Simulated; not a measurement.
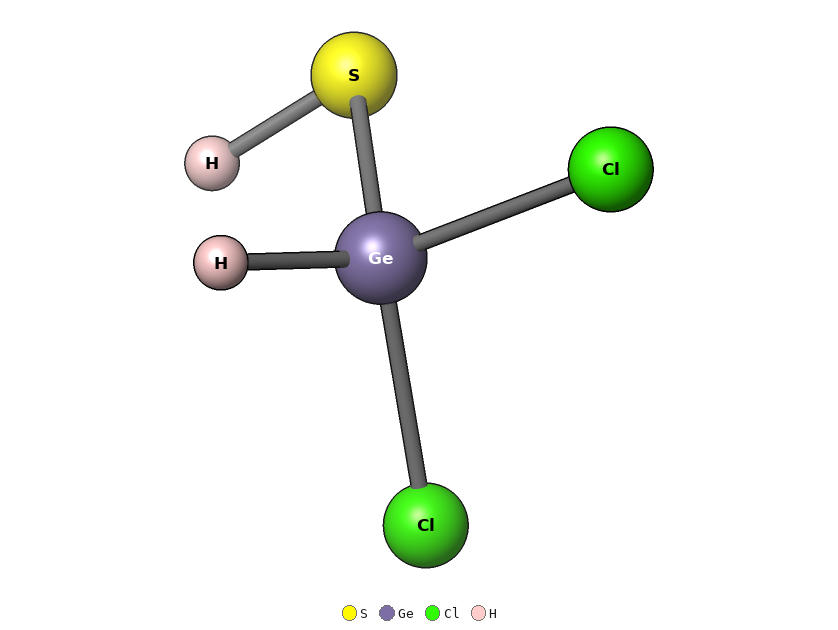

The picture shows the input geometry.

The calculation was set up as follows.

```yaml
crystal:
  periodic: [false, false, false]
  atoms:
    - {symbol: S, position_ang: [0.090795, 1.321215, -1.207299]}
    - {symbol: Ge, position_ang: [0.211185, -0.275355, 0.298102]}
    - {symbol: Cl, position_ang: [2.140892, -1.149695, 0.047351]}
    - {symbol: Cl, position_ang: [-1.274012, -1.776332, -0.061014]}
    - {symbol: H, position_ang: [-1.174308, 1.630405, -0.870881]}
    - {symbol: H, position_ang: [0.047446, 0.185862, 1.747441]}
basis:
  gaussian: {orbitals: "6-31G*"}
hamiltonian: {xc: {name: revPBE}, dispersion: d4}
md: {timestep: 0.5 fs, n_steps: 20, ensemble: nvt_langevin, temperature: 500, initial_velocities: maxwell_boltzmann, friction: 0.01, seed: 550}
```

Command:

```sh
dft run in.yaml --threads 2 --pin off --events-out ev --progress --plain --max-ram 32768MiB --backend cpu
```

Result (its end):

```
mean field -92414.20362528 eV, -3396.1593426320 hartree, gradient 2.6e-5 eV, S^2 0.000000; 0 other end points of the search recorded, 0 dependent functions left out
the calculation of the forces begins
reference -92414.20366866 eV, -3396.1593442262 hartree; 42, 42 occupied and 54, 54 virtual orbitals, 1115 factors
md step    19: t =     9.50 fs  T =   218.5 K  F+E_penalty+E_count = -92414.69823126 eV  E_kin = 0.169459 eV  (28 SCF iters, 3 dispersion substeps)
these checks for a lower state are left out or cut short: starts, cluster_reference, orbital_swaps, neighbouring_geometries, increment
1115 factors; their error is unknown
mean field -92414.18384419 eV, -3396.1586156904 hartree, gradient 2.5e-5 eV, S^2 0.000000; 0 other end points of the search recorded, 0 dependent functions left out
the calculation of the forces begins
reference -92414.18388755 eV, -3396.1586172839 hartree; 42, 42 occupied and 54, 54 virtual orbitals, 1115 factors
1115 factors; their error is unknown
mean field -92414.18384419 eV, -3396.1586156904 hartree, gradient 2.5e-5 eV, S^2 0.000000; 1 other end points of the search recorded, 0 dependent functions left out
the calculation of the forces begins
reference -92414.18388755 eV, -3396.1586172839 hartree; 42, 42 occupied and 54, 54 virtual orbitals, 1115 factors
md step    20: t =    10.00 fs  T =   200.3 K  F+E_penalty+E_count = -92414.67890591 eV  E_kin = 0.155347 eV  (26 SCF iters, 3 dispersion substeps)
Total energy: -92414.67894928 eV, -3396.1768104666 hartree
Atom 0 at     0.106315     1.343772    -1.209250 Å, force    -1.248684     0.432291     0.347108 eV/Å
Atom 1 at     0.179309    -0.290885     0.298183 Å, force     0.700561     1.188246     1.953125 eV/Å
Atom 2 at     2.140180    -1.148033     0.033397 Å, force     0.329187    -0.113875    -0.046772 eV/Å
Atom 3 at    -1.241890    -1.787141    -0.045328 Å, force    -1.119346    -1.082302    -0.363652 eV/Å
Atom 4 at    -1.220246     1.709832    -0.848322 Å, force     1.158318    -0.307379    -0.340744 eV/Å
Atom 5 at     0.004884     0.070030     1.938628 Å, force     0.179965    -0.116981    -1.549065 eV/Å
Dipole moment:    -0.311124     0.315612     0.170978 e Å
```

Self-consistency was reached.

The run behind this (6 atoms in its input) took 37 s of wall time on 2 threads of AMD EPYC 7R13. The host was shared with other jobs. The program was a development build.
